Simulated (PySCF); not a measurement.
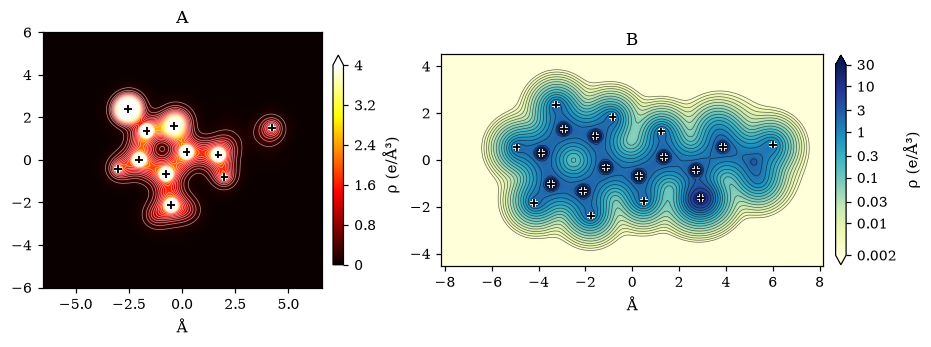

The total electron density of 2 systems, each on a plane through atoms (crosses mark nuclei in the plane).

Computed with PBE0/pcSseg-1, SCF density, gas phase, non-relativistic (PySCF 2.14.0).

System 1: C$_{12}$H$_{14}$O (SMILES CC(C)C(=O)/C=C/c1ccccc1), the plane of atoms C10, C11 and H25. Geometry: PBE0-D3(BJ)/def2-SVP.

| atom | x (Å) | y (Å) | z (Å) |
| --- | --- | --- | --- |
| C | -3.0856 | 0.6686 | 1.2236 |
| C | -3.0101 | 0.1791 | -0.2263 |
| C | -4.2770 | -0.5419 | -0.6518 |
| C | -1.7848 | -0.7095 | -0.3855 |
| O | -1.8804 | -1.9138 | -0.5054 |
| C | -0.4681 | -0.0254 | -0.3587 |
| C | 0.6697 | -0.7415 | -0.4196 |
| C | 2.0423 | -0.2489 | -0.4118 |
| C | 2.3664 | 1.1182 | -0.3538 |
| C | 3.6913 | 1.5343 | -0.3468 |
| C | 4.7245 | 0.5953 | -0.3968 |
| C | 4.4214 | -0.7636 | -0.4552 |
| C | 3.0934 | -1.1793 | -0.4630 |
| H | -2.1705 | 1.1953 | 1.5347 |
| H | -3.9330 | 1.3586 | 1.3537 |
| H | -3.2323 | -0.1820 | 1.9078 |
| H | -2.8484 | 1.0623 | -0.8721 |
| H | -5.1574 | 0.1051 | -0.5213 |
| H | -4.2263 | -0.8522 | -1.7055 |
| H | -4.4183 | -1.4528 | -0.0519 |
| H | -0.4602 | 1.0666 | -0.2921 |
| H | 0.5395 | -1.8287 | -0.4831 |
| H | 1.5693 | 1.8637 | -0.3158 |
| H | 3.9248 | 2.6006 | -0.3022 |
| H | 5.7658 | 0.9260 | -0.3908 |
| H | 5.2242 | -1.5035 | -0.4954 |
| H | 2.8537 | -2.2447 | -0.5091 |

System 2: C$_{10}$H$_{15}$FN (charge −1), the plane of atoms C5, C6 and N8. Geometry: PBE0-D3(BJ)/def2-SVP.

```xyz
27

C     3.4180    0.7962   -0.3084
C     2.1580    1.5190    0.1393
C     1.3332    0.7239    1.1628
C     0.8072   -0.5860    0.6604
C     1.4410   -1.8631    0.7616
C     0.5684   -2.7179    0.0903
F     0.7463   -4.0534   -0.0662
N    -0.5075   -2.1307   -0.4100
C    -0.3704   -0.8146   -0.0696
C    -1.4258    0.1722   -0.4659
C    -2.8318   -0.2667   -0.0620
C    -3.9385    0.6334   -0.5894
H     3.1589   -0.2032   -0.6919
H     4.1130    0.6504    0.5368
H     3.9573    1.3507   -1.0948
H     1.5191    1.7134   -0.7401
H     2.4226    2.5097    0.5594
H     0.4992    1.3672    1.5001
H     1.9605    0.5564    2.0597
H     2.3748   -2.1159    1.2661
H    -1.4249    0.3326   -1.5655
H    -1.2007    1.1599   -0.0230
H    -2.9608   -1.3010   -0.4207
H    -2.8820   -0.3259    1.0397
H    -4.9401    0.2885   -0.2815
H    -3.8215    1.6710   -0.2302
H    -3.9265    0.6727   -1.6921
```

> Which map belongs to which system?

Panel A is system 2, C$_{10}$H$_{15}$FN: the plane holds C, F, N and H. C–N (1.32 Å): ρ at the midpoint is about 2.5 e/Å³. Panel B is system 1, C$_{12}$H$_{14}$O: the plane holds C, O and H. C–O (1.21 Å): the density is about 3.2 e/Å³ at the midpoint.

Run times: of two timed runs behind this (PBE0/pcSseg-1 NMR shielding; inputs of 27 atoms), the shorter took 37 s of wall time and the longer 47 s, on 2 threads of AMD EPYC 9R45. The hosts were shared, so the times are rough.
